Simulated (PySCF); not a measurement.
C5H10F3PSi

```xyz
20

F    -2.5304    1.6464    1.0431
C    -1.2475    1.6869    0.5997
F    -0.4728    1.6688    1.7237
C    -0.9179    0.5219   -0.2983
C    -1.2355   -0.8250    0.3621
C    -0.4375   -1.9064   -0.3618
C     1.0329   -1.4747   -0.4181
Si    0.9496    0.4111   -0.7157
F     1.0695    0.7091   -2.3152
P     2.2029    1.9598    0.2949
H    -1.0942    2.6650    0.1187
H    -1.5088    0.6358   -1.2096
H    -2.3052   -1.0366    0.3326
H    -0.9275   -0.7879    1.4096
H    -0.5451   -2.8681    0.1403
H    -0.8211   -2.0092   -1.3783
H     1.5698   -2.0132   -1.1962
H     1.5224   -1.7045    0.5285
H     3.4020    1.4396   -0.1657
H     2.2892    1.2922    1.5025
```

Geometry: GFN2-xTB.

Computed with PySCF, PBE0/pcSseg-1, SCF density, gas phase, non-relativistic.

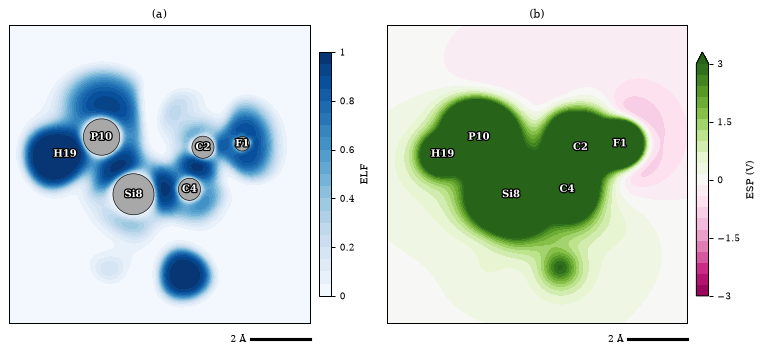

Figure 1. (a) electron localisation function; (b) electrostatic potential on the plane of atoms C4, Si8 and P10. Grey discs cover the atomic cores in the ELF map.

Describe what can be read from this map.

The plane passes through F, C, Si, P and H nuclei. C–F (1.36 Å): the ELF peaks at about 0.85 between the atoms; a shared but strongly polarised pair. C–C (1.51 Å): the ELF peaks at about 0.95 between the atoms, as expected for localised, covalent bonding. C–Si (1.92 Å): the ELF peaks at about 0.95 between the atoms, as expected for a shared electron pair. Si–P (2.23 Å): the ELF peaks at about 0.95 between the atoms; a shared electron pair. P–H (1.39 Å): the ELF climbs to about 1 towards the hydrogen, as it does in any bond to H. The ELF also peaks beside F1 and P10, away from the bonds: lone-pair regions. In this plane, outside the dense part of the molecule, the potential is most negative (−1.0 V) near F1.

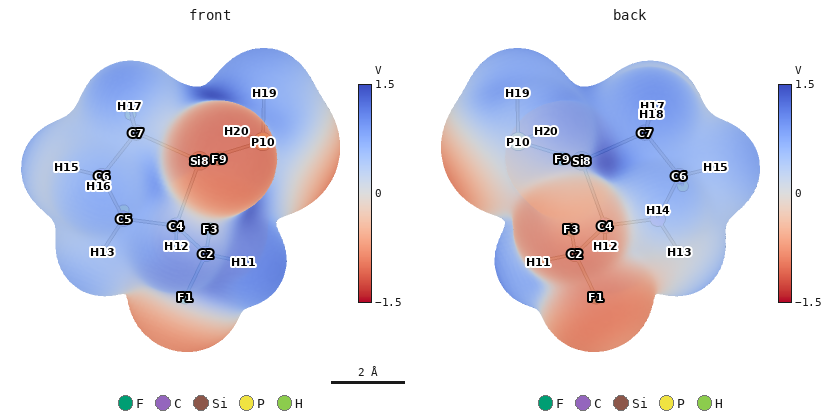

Figure 2. The molecular electrostatic potential painted on the density surface at 0.002 e/bohr³, seen from the front and from behind; red is negative and blue positive.

Which sites attract a positive test charge, and which a negative one?

A positive charge is drawn to the negative regions and a negative charge to the positive ones. The most negative region (about −1.0 V) lies over F9, the most positive (about +1.3 V) over Si8.

What dipole moment does the calculation give?

Its dipole moment is 2.16 D.

Timing: the PBE0/pcSseg-1 NMR shielding run behind this (20 atoms in its input) took 68 s (wall time) on one thread of Arm Neoverse V2, with a peak memory of 1.1 GiB. The host was shared with other jobs, which can slow a run.
